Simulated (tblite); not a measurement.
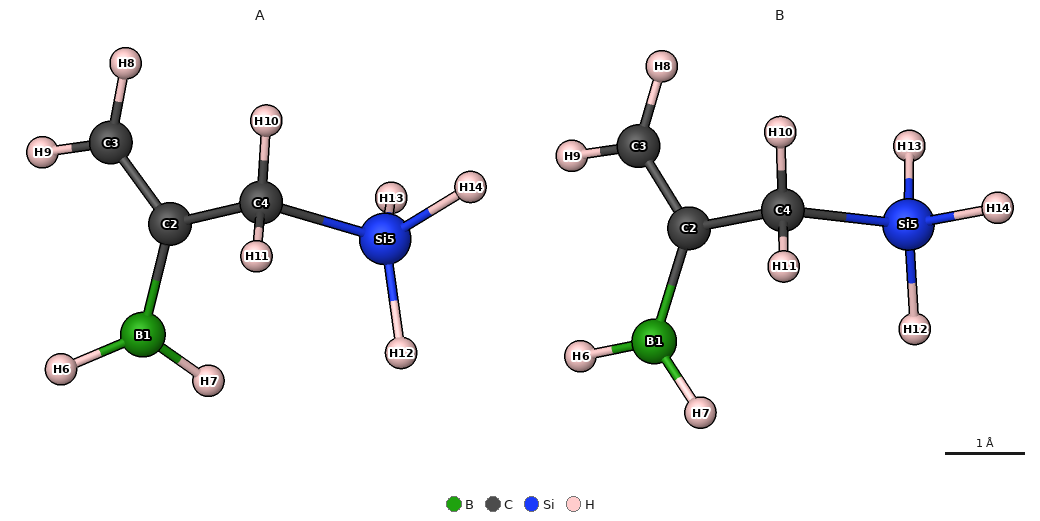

Two geometries of C3H9BSi, drawn at one scale. One is the start of a relaxation, the other its converged end. A ball-and-stick model, seen at a tilt.

Computed with GFN2-xTB geometry optimisation, gas phase (tblite). 

Q: Which geometry has the lower energy?

A: Structure B is the relaxed one. Over 120 geometry steps the energy falls by 0.330 eV. The largest move after the best rigid fit is that of H7, 1.41 Å. By element the largest moves are H 1.41 Å, B 0.34 Å, Si 0.22 Å, C 0.18 Å. Near-neighbour distances that change, for instance: C4–Si5 1.847 → 1.906 Å, C4–H11 1.141 → 1.090 Å, Si5–H13 1.489 → 1.465 Å, B1–H6 1.192 → 1.170 Å. Among the angles between lasting bonds that change: H6–B1–H7 125.9° → 119.6°, Si5–C4–H11 104.5° → 109.0°, C2–B1–H6 115.5° → 119.9°. Among other motions, groups turn about B1–C2 by about 55°. Cost: 0.93 s on 1 thread of Arm Neoverse N1 (shared host).
